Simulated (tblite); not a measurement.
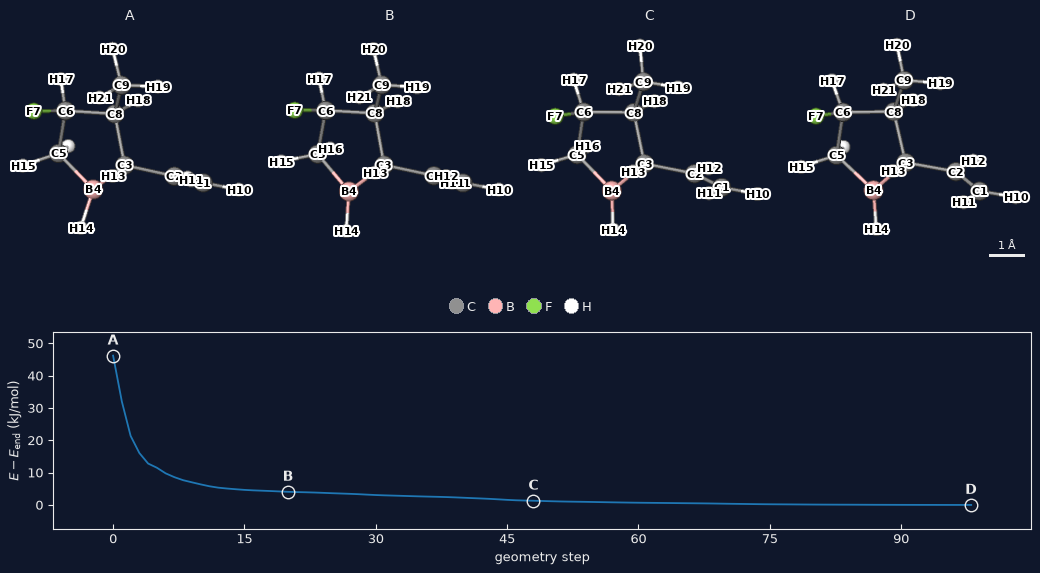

Frames of a relaxation of C7H12BF, marked on the history of the run. A ball-and-stick model, seen at a tilt.

Method: GFN2-xTB geometry optimisation, gas phase (tblite). 

**Describe the path.**

The atom that moves furthest after the best rigid fit is H11 (0.68 Å). Largest moves by element: H 0.68 Å, C 0.28 Å, F 0.25 Å, B 0.04 Å. Some distances before and after: B4–H14 1.193 → 1.165 Å, C1–C2 1.342 → 1.321 Å, C3–H13 1.120 → 1.100 Å, C6–C8 1.551 → 1.534 Å. Bond angles that change, for instance: C3–B4–H14 118.9° → 126.8°, C2–C3–B4 111.4° → 118.6°, C5–B4–H14 119.6° → 126.5°. Groups turn about C2–C3 by about 25°. The energy falls by 46.2 kJ/mol in 98 geometry steps. The run took 0.57 s on 1 thread of Arm Neoverse V2, on a shared host. From step 0 to 20: H14 moves most (0.28 Å), energy −42.2 kJ/mol. From step 20 to 48: H11 moves most (0.32 Å), energy −2.76 kJ/mol. From step 48 to 98: H11 moves most (0.31 Å), energy −1.30 kJ/mol.

```csv
step,"E − E(0), kJ/mol"
0,0.00
1,-14.21
2,-24.84
3,-30.14
4,-33.40
5,-34.70
6,-36.43
7,-37.62
8,-38.55
9,-39.21
10,-39.85
15,-41.55
19,-42.04
24,-42.47
29,-43.02
33,-43.40
38,-43.77
42,-44.21
47,-44.85
52,-45.18
56,-45.36
61,-45.56
66,-45.69
70,-45.84
75,-46.01
79,-46.08
84,-46.14
89,-46.18
93,-46.20
98,-46.22
```
